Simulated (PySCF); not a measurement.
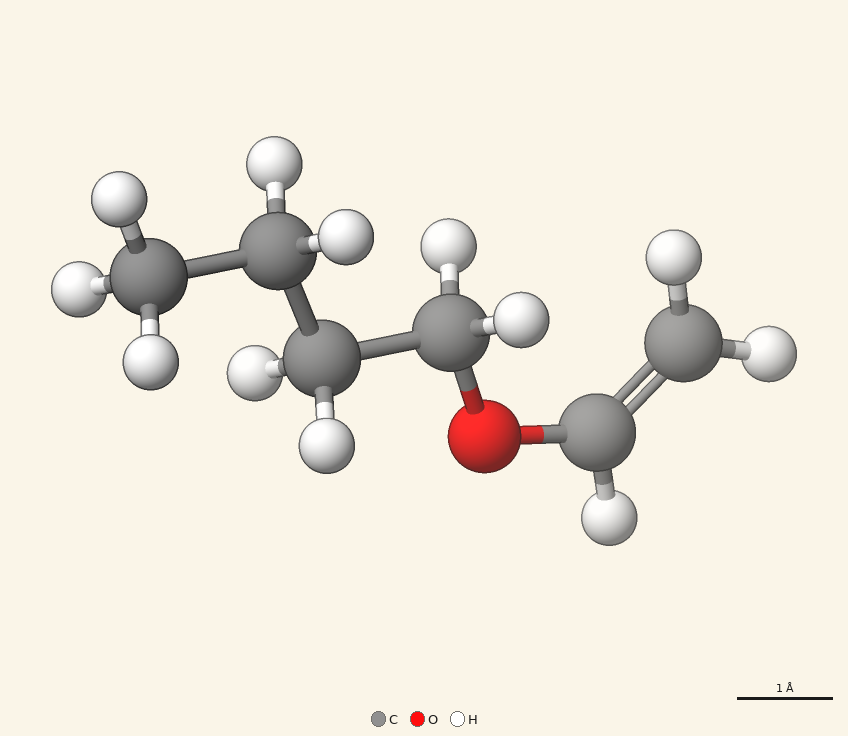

The picture shows a molecular structure as a ball-and-stick model. Double and triple bonds are drawn as two and three sticks.

Computed geometry: GFN2-xTB optimisation. No frequency run is at hand to confirm it as a minimum.

> What is the molecular formula?

C6H12O, 19 atoms: 6 carbon, 12 hydrogen and 1 oxygen.

> How many bonds of each kind are drawn?

12 C–H, 4 C–C, 2 C–O.

> Name some functional groups or characteristic bonds that it holds.

Among them: ether, alkene.

> Describe its rings.

It has no ring.

More results for the same structure follow; atom numbers are the same in all pictures, views and colours differ.

Geometry

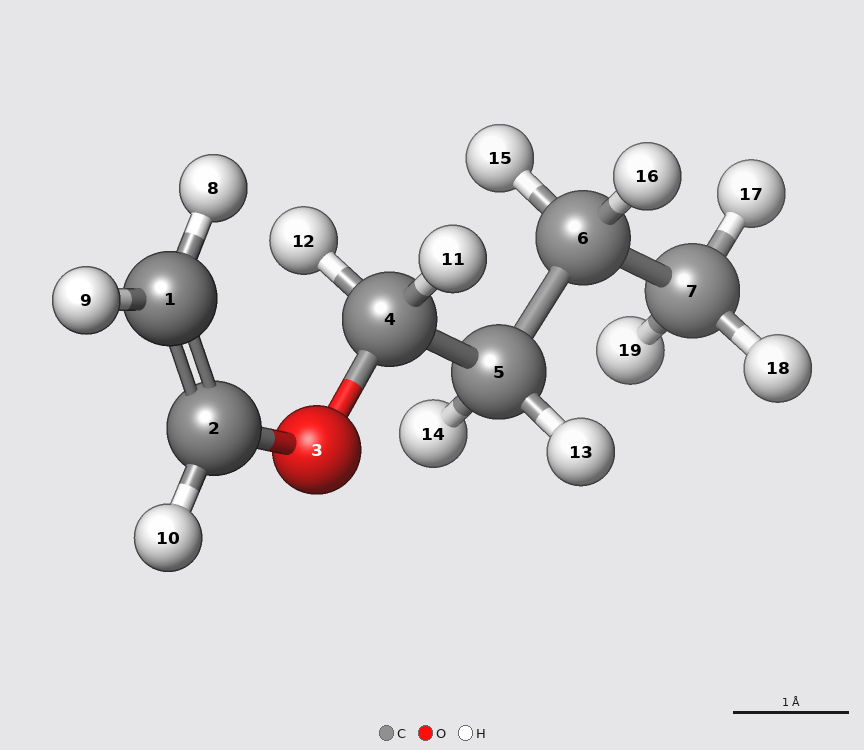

Atoms carry their numbers in the input. No frequency run is at hand to confirm it as a minimum.

Which atoms are bonded, and how long are the bonds? Leave out bonds to hydrogen.

| bond | length (Å) | order |
| --- | --- | --- |
| C1–C2 | 1.324 | double |
| C2–O3 | 1.351 | single |
| O3–C4 | 1.414 | single |
| C4–C5 | 1.524 | single |
| C5–C6 | 1.526 | single |
| C6–C7 | 1.523 | single |

NMR shielding

The questions are on isotropic NMR shieldings of the C atoms. No frequency run is at hand to confirm it as a minimum. Method: GIAO PBE0/pcSseg-1 NMR shielding, non-relativistic, gas phase (PySCF 2.14.0).

List the isotropic NMR shieldings of the C atoms.

```json
{"atom": "C1", "σ (ppm)": "100.3"}
{"atom": "C2", "σ (ppm)": "26.7"}
{"atom": "C4", "σ (ppm)": "116.7"}
{"atom": "C5", "σ (ppm)": "150.5"}
{"atom": "C6", "σ (ppm)": "164.2"}
{"atom": "C7", "σ (ppm)": "170.0"}
```

Electronic properties

No frequency run is at hand to confirm it as a minimum. Level of theory: PBE0/pcSseg-1, gas phase (PySCF 2.14.0).

Predict the main results.

- dipole moment: 1.10 D
- HOMO energy (Kohn–Sham orbital): −6.68 eV
- LUMO energy (Kohn–Sham orbital): 1.09 eV
- HOMO–LUMO gap: 7.77 eV

Charges

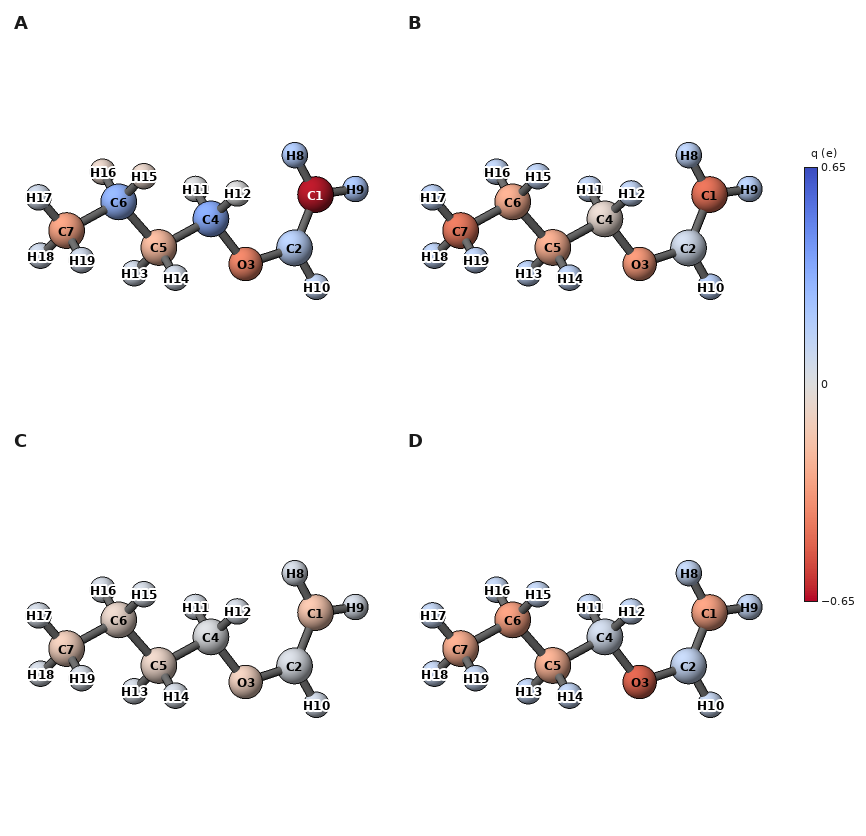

Atomic charges of one calculation by 4 schemes, on one colour scale. No frequency run is at hand to confirm it as a minimum. Computed with PBE0/pcSseg-1 (PySCF 2.14.0).

> The schemes are ESP-fitted, Hirshfeld, IAO, Mulliken. Which panel shows which?

A ESP-fitted, B IAO, C Hirshfeld, D Mulliken.

List the charges (e), one line for each set of equivalent atoms.

```
    atom  ESP-fitted    IAO  Hirshfeld  Mulliken
      C1       −0.62  −0.44      −0.16     −0.30
      C2        0.16   0.07       0.03      0.12
      O3       −0.38  −0.33      −0.10     −0.47
      C4        0.33  −0.05       0.01      0.06
      C5       −0.20  −0.25      −0.07     −0.24
      C6        0.30  −0.25      −0.06     −0.30
      C7       −0.29  −0.41      −0.12     −0.25
      H8        0.19   0.15       0.04      0.12
      H9        0.21   0.16       0.04      0.12
     H10        0.12   0.16       0.05      0.10
H11, H12        0.01   0.12       0.04      0.11
H13, H14        0.05   0.14       0.04      0.12
H15, H16       −0.06   0.13       0.04      0.12
     H17        0.06   0.14       0.04      0.12
H18, H19        0.07   0.14       0.04      0.11
```

Quadrupole coupling

No frequency run is at hand to confirm it as a minimum. Electric field gradients from the ground-state density, PBE0/pcSseg-1 (PySCF 2.14.0), non-relativistic apart from any core potentials.

Give the largest field-gradient component, the quadrupole coupling constant and the asymmetry for 17O at O3 (Q = −25.6 mb), 2H at H8 (Q = 2.86 mb), 2H at H9 (Q = 2.86 mb).

```json
{"atom": "O3", "V_zz (a.u.)": "1.825", "e²qQ/h (MHz)": "−10.98", "η": "0.65"}
{"atom": "H8", "V_zz (a.u.)": "0.346", "e²qQ/h (MHz)": "0.233", "η": "0.09"}
{"atom": "H9", "V_zz (a.u.)": "0.348", "e²qQ/h (MHz)": "0.234", "η": "0.09"}
```

Mulliken values depend strongly on the basis set and can even reverse the polarity of a bond.

The PBE0/pcSseg-1 NMR shielding run behind this (19 atoms in its input) took 23 s on one thread (processor not recorded).
